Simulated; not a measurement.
**KLi (Lithium Potassium): HSE06/STO-3G**

Aim: the electronic atomisation energy of KLi (Lithium Potassium) at HSE06/STO-3G, from 3 runs. 

Program for the calculation: unnamed code.

30 further runs of the same task are left out: 30 set aside as unsound or not needed.

### Step 1. The molecule

KLi has 2 atoms, charge 0, and is taken as a singlet. As SMILES, `[Li][K]`. Geometry: the measured bond length.

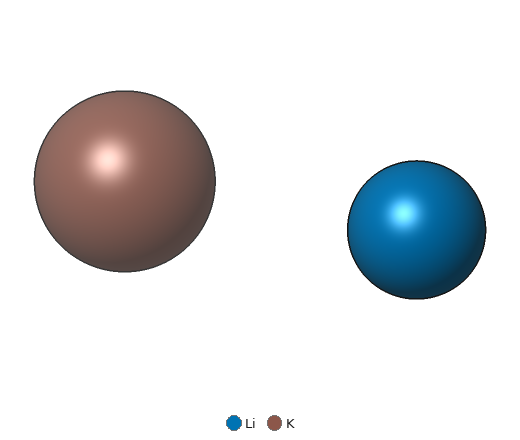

The structure, seen from a chosen angle (lithium blue, potassium brown).

### Step 2. The energy at HSE06/STO-3G

Contents of in.yaml:

```yaml
crystal:
  periodic: [false, false, false]
  atoms:
    - {symbol: Li, position_ang: [0.000000, 0.000000, 0.000000]}
    - {symbol: K, position_ang: [0.000000, 0.000000, 3.270000]}
basis:
  gaussian:
    orbitals: STO-3G
hamiltonian:
  xc: hse06
accuracy: high
```

Launch:

```
$ dft run in.yaml --threads 1 --pin off --max-ram 2610MiB --events-out events.jsonl --progress --plain --runs-dir runs
```

The program printed:

```text
Warning: RAYON_NUM_THREADS=1 ignored (pool sized by the plan → 1); use --threads N
Functional definition: HSE06
  name "HSE06"
  parameter a = 0.25
  parameter omega = 0.11/bohr
  exchange = pbe_x - a*pbe_x_sr(omega) + a*exact_x_sr(omega)
  correlation = pbe_c
357 factors; integrals over basis functions are off by at most 3.4e-9 eV
69 factors; integrals over basis functions are off by at most 1.6e-9 eV
mean field evaluation 1: about -16353.4523 eV, gradient 6.0e0 eV
mean field evaluation 2: about -16352.3463 eV, gradient 1.1e1 eV
mean field evaluation 4: about -16353.9588 eV, gradient 7.8e-1 eV
mean field evaluation 8: about -16353.9673 eV, gradient 7.5e-3 eV
mean field evaluation 16: about -16353.9673 eV, gradient 2.7e-7 eV
mean field -16353.96731682 eV, -600.9972137761 hartree, gradient 4.4e-9 eV, S^2 0.000000; 0 other end points of the search recorded, 0 dependent functions left out
reference -16353.96731920 eV, -600.9972138634 hartree; 11, 11 occupied and 7, 7 virtual orbitals, 357 factors
Total energy: -16353.96731920 eV, -600.9972138634 hartree
```

It took 1.8 s on 1 thread of Arm Neoverse V1, shared host; peak memory 0.1 GiB.

### Step 3. The K atom, same level

Contents of job.yaml:

```yaml
crystal:
  periodic: [false, false, false]
  atoms:
    - {symbol: K, position_ang: [0.000000, 0.000000, 0.000000]}
basis:
  gaussian: {orbitals: STO-3G}
magnetization: {spin_polarized: true, initial_magnetization: 1}
hamiltonian: {xc: {name: HSE06}}
accuracy: high
```

Run the same way, it converges to -593.59730 Eh (log not shown).

### Step 4. The Li atom

Contents of job.yaml:

```yaml
crystal:
  periodic: [false, false, false]
  atoms:
    - {symbol: Li, position_ang: [0.000000, 0.000000, 0.000000]}
basis:
  gaussian: {orbitals: STO-3G}
magnetization: {spin_polarized: true, initial_magnetization: 1}
hamiltonian: {xc: hse06}
accuracy: high
```

Run the same way, it converges to -7.34589 Eh (log not shown).

### Step 5. Results

At HSE06/STO-3G:

| quantity | value |
| --- | --- |
| molecule: total energy | -600.99721 Eh |
| K atom: total energy | -593.59730 Eh |
| K atom: ⟨S²⟩ | 0.750 |
| Li atom: total energy | -7.34589 Eh |
| Li atom: ⟨S²⟩ | 0.750 |
| electronic atomisation energy | 1.470 eV |

**Reading.** Taking the molecule apart into free atoms costs 1.47 eV (34 kcal/mol), before zero-point energy and without spin-orbit coupling. In a minimal basis such a difference can be off by several eV, whatever the method.
